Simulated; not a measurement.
# CH₂BFN₂ with the probe F-: a probe moved round a molecule

A grid of calculations on CH₂BFN₂ (SMILES N=C1NB1F) with the probe F-, to see where the energy is lowest and how it rises around there.

Method: RKS PBE0-D4/def2-SVPD; program: unnamed code.

## 1. Where the work starts

SMILES `N=C1NB1F`, 7 atoms, charge 0, spin multiplicity 1.

Atoms are counted from 1 here; the program's logs count them from 0.

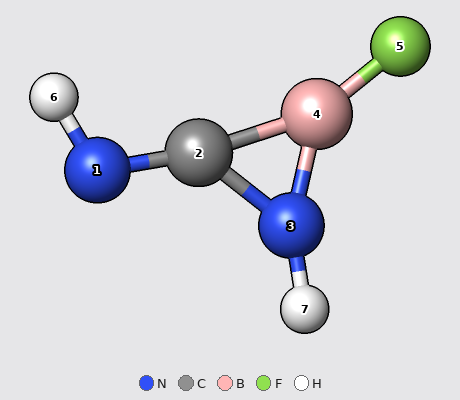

Start geometry, drawn with nitrogen blue, carbon grey, boron pink, fluorine green, hydrogen white; atoms are numbered from 1 in the order of the file.

As a file:

```xyz
7

N    -0.8309   -0.0813    1.5079
C    -0.3008    0.0417    0.3627
N     0.8881   -0.5125   -0.2179
B     0.1713    0.3248   -1.0682
F     0.1892    0.8285   -2.2930
H    -1.6958    0.4701    1.5772
H     1.6401   -1.1394    0.0855
```

This geometry comes from a loose relaxation at PBE in a small basis, which is not shown.

## 4. Setting up the map

The probe is moved over a plane parallel to the molecule's main plane, 2.30 Å above it (x and y are the axes of that plane, centred on the molecule).

The axes are (1) x of the probe's F atom: 11 values from −3.40 Å; (2) y of the probe's F atom: 11 values from −3.40 Å.

Nothing else is relaxed (molecule and probe rigid). Energies count from molecule and probe far apart, each relaxed in its own basis (no counterpoise correction). Points are written as (first, second).

The probe F- moves over a plane: parallel to the molecule's main plane, 2.30 Å above it. The molecule is turned into the frame of its main axes, as the inputs below show.

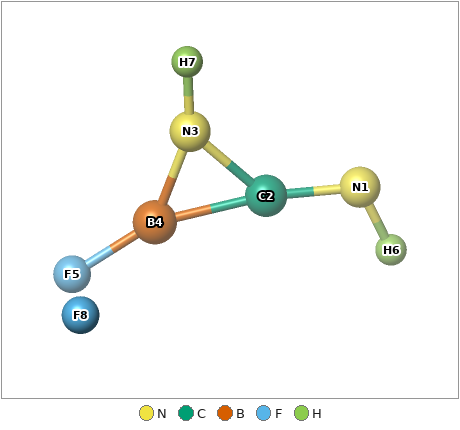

The geometry at (−2.04 Å, 0.00 Å).

(The set-up runs are not shown.)

## 5. Grid point (−2.04 Å, 0.00 Å)

Input file input.yaml:

```yaml
crystal:
  periodic: [false, false, false]
  atoms:
    - { symbol: "N", position_ang: [1.983776, -0.426289, 3.0e-06] }
    - { symbol: C, position_ang: [0.756959, -0.152344, 0.0] }
    - { symbol: "N", position_ang: [0.040203, 1.067689, 5.0e-06] }
    - { symbol: B, position_ang: [-0.762701, -0.054933, -1.9e-05] }
    - { symbol: F, position_ang: [-2.018237, -0.434122, 1.1e-05] }
    - { symbol: H, position_ang: [2.135276, -1.433294, -6.0e-06] }
    - { symbol: H, position_ang: [0.274323, 2.055175, 2.1e-05] }
    - { symbol: F, position_ang: [-2.04, 0.0, 2.3] }
total_charge: -1
basis:
  gaussian: { orbitals: def2-SVPD }
hamiltonian:
  xc: pbe0
  dispersion: d4
output:
  forces: true
```

On the command line:

```sh
dft run input.yaml --threads 1 --pin off --max-ram 2560MiB --backend cpu --events-out ev --progress --plain --runs-dir out
```

The session goes on with these runs: the other points that were computed.

**Question.** What will these runs give? Wanted: lowest point; highest computed point; largest force on an atom; charge on the probe.

The runs gave:

| quantity | value |
| --- | --- |
| lowest point | (−0.68 Å, 0.00 Å) [nearest 1 B at 2.30 Å], −90 kJ/mol |
| highest computed point | (2.04 Å, 0.00 Å), 122 kJ/mol above the lowest |
| largest force on an atom (eV/Å) | 0.57 at (0.68 Å, −3.40 Å) to 3.13 at (−1.36 Å, 0.00 Å); 3.01 at the lowest point |
| charge on the probe (e) | −0.997 at (−2.72 Å, 0.68 Å) to −0.924 at (0.00 Å, 0.00 Å); −0.929 at the lowest point |
| time for the whole task | 14 min on 1 thread, shared host |

In words: The lowest computed point is at (−0.68 Å, 0.00 Å) [nearest 1 B at 2.30 Å], −90 kJ/mol from molecule and probe far apart, each relaxed in its own basis (no counterpoise correction). The grid is coarse, so the lowest point of the scanned range may lie between grid points; coordinates that were held can hide deeper minima. There is a further well near (0.00 Å, 2.72 Å) [nearest 1 H at 2.41 Å] (27 kJ/mol above the lowest at that grid point). The highest computed point, (2.04 Å, 0.00 Å) [nearest 1 N at 2.34 Å], lies 122 kJ/mol above the lowest. On the interpolated surface the easiest way out of the lowest well to the well at (0.00 Å, 2.72 Å) [nearest 1 H at 2.41 Å] passes a barrier of about 37 kJ/mol. Fitted over the points near the minimum, the curvatures are about 0.61 and 1.3 eV/Å² along the soft and the stiff direction. No counterpoise correction was made, so wells between separate parts tend to come out somewhat too deep.

Hardware for the timed run behind this: one thread of Arm Neoverse V1. The machine was shared with other jobs. The program was a development build.
